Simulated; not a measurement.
**VNiP: one candidate structure**

Where does VNiP go from the start given, matlockite type (P4/nmm, No. 129)?

Method: DFT PBE, scalar-relativistic, plane waves, PAW.

**1. The system as given**

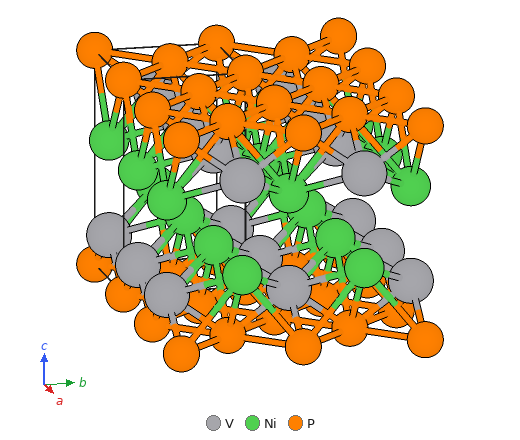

The starting structure, seen slightly off an axis (vanadium grey, nickel green, phosphorus orange). 3×2×1 cells are drawn. Atoms on the faces are drawn again on the opposite ones.

Coordinates:

```
CELL_PARAMETERS angstrom
3.36361 0.00000 0.00000
0.00000 3.36361 0.00000
0.00000 0.00000 5.91953
ATOMIC_POSITIONS crystal
V 0.50000 0.00000 0.20550
V 0.00000 0.50000 0.79450
Ni 0.50000 0.00000 0.64850
Ni 0.00000 0.50000 0.35150
P 0.00000 0.00000 0.00000
P 0.50000 0.50000 0.00000
```

**2. Probe: one point at the start**

Input file input.yaml:

```yaml
crystal:
  lattice:
    - [3.3636096334, 0.0, 0.0]
    - [0.0, 3.3636096334, 0.0]
    - [0.0, 0.0, 5.919533548]
  atoms:
    - { symbol: V, position: [0.5, 0.0, 0.2055], spin: 2.0 }
    - { symbol: V, position: [0.0, 0.5, 0.7945], spin: 2.0 }
    - { symbol: Ni, position: [0.5, 0.0, 0.6485], spin: 2.0 }
    - { symbol: Ni, position: [0.0, 0.5, 0.3515], spin: 2.0 }
    - { symbol: P, position: [0.0, 0.0, 0.0] }
    - { symbol: P, position: [0.5, 0.5, 0.0] }
basis:
  ecutwfc: 420
kpoints:
  mp_grid: { grid: [6, 6, 4] }
hamiltonian:
  xc: pbe
scf:
  occupations: { method: gaussian, width: 0.1 }
  lower_state_search: "off"
output:
  forces: true
  stress: true
  eigenvalues: true
  populations: true
magnetization:
  spin_polarized: true
```

Launch:

```console
$ dft run input.yaml --threads 1 --pin off --max-ram 2560MiB --backend cpu --events-out ev --progress --plain --runs-dir out
```

The log of the run (excerpt; [...] marks lines left out):

```text
Warning: RAYON_NUM_THREADS=1 ignored (pool sized by the plan → 1); use --threads N
[...]
Pseudopotentials: kind: paw
Pseudopotential: V, paw, valence charge 13, recommended cutoff 420 eV (normal), V.paw
Pseudopotential: Ni, paw, valence charge 18, recommended cutoff 420 eV (normal), Ni.paw
Pseudopotential: P, paw, valence charge 5, recommended cutoff 420 eV (normal), P.paw
Functional definition: PBE
[...]
Crystal: 6 atoms, lattice volume = 66.973 Å³
Basis set: ecut = 420 eV, 1307 PW (Γ), exchange–correlation on 48×48×80 points (8 copies of the dense FFT grid, shifted against one another)
Bands: 48, of which v1, the nominal top of the filled ones, is band 36 counted from 1 (35 counted from 0)
Symmetry: 16 space group operations
Space group: P4/nmm (ITA 129), of the structure as read, at distance tolerance 4.1e-5 Å
[...]
WARN: the starting moments were not kept: the SCF closed with an absolute magnetisation of 1.2e-5 μB, where they sum to 8 μB in size (4 sites). That is at most 0.1 of that sum. Measured as dr2_m measures the in/out step, that magnetisation stands 1.7e-11 eV from none, at or under the [...]
--- Forces (eV/Å), atoms counted from 1 ---
  atom   1  V      0.00000000     0.00000000    11.71276674
  atom   2  V      0.00000000     0.00000000   -11.71276674
  atom   3  Ni     0.00000000     0.00000000    -1.87418220
  atom   4  Ni     0.00000000     0.00000000     1.87418220
  atom   5  P      0.00000000     0.00000000    -0.00000000
  atom   6  P      0.00000000     0.00000000     0.00000000
[...]
--- Stress (GPa, compression-positive) ---
       61.264241       0.000000       0.000000
        0.000000      61.264241       0.000000
        0.000000       0.000000      72.738896
  P = ⅓ Tr σ = 65.0891 GPa (650.891 kbar)
--- Band table (eV; the first three rows and the last of 60) ---
[...]
--- Löwdin populations: 6 sites ---
  site symbol       q [e]    m [muB]
     0      V     13.0178    -0.0000
     1      V     13.0178    -0.0000
     2     Ni     17.7518     0.0000
     3     Ni     17.7518     0.0000
     4      P      4.8141     0.0000
     5      P      4.8141     0.0000
  spilling = 0.011563 (of n_electrons = 72.000000)
```

Run time: 32 s. Hardware: 1 thread of Arm Neoverse V1, shared host; peak memory 0.44 GiB.

By site:

```csv
atom,Löwdin electrons
V1,13.02
V2,13.02
Ni3,17.75
Ni4,17.75
P5,4.81
P6,4.81
```

The Löwdin counts miss 0.83 of the 72 electrons, which the atomic orbitals do not span, so they are no charges.

From the probe: pressure 65.1 GPa, largest force 11.71 eV/Å, gap on this mesh none (metal). Stress or forces are large, so a loose relaxation on a coarse mesh comes first.

[end of part 1 of 4]
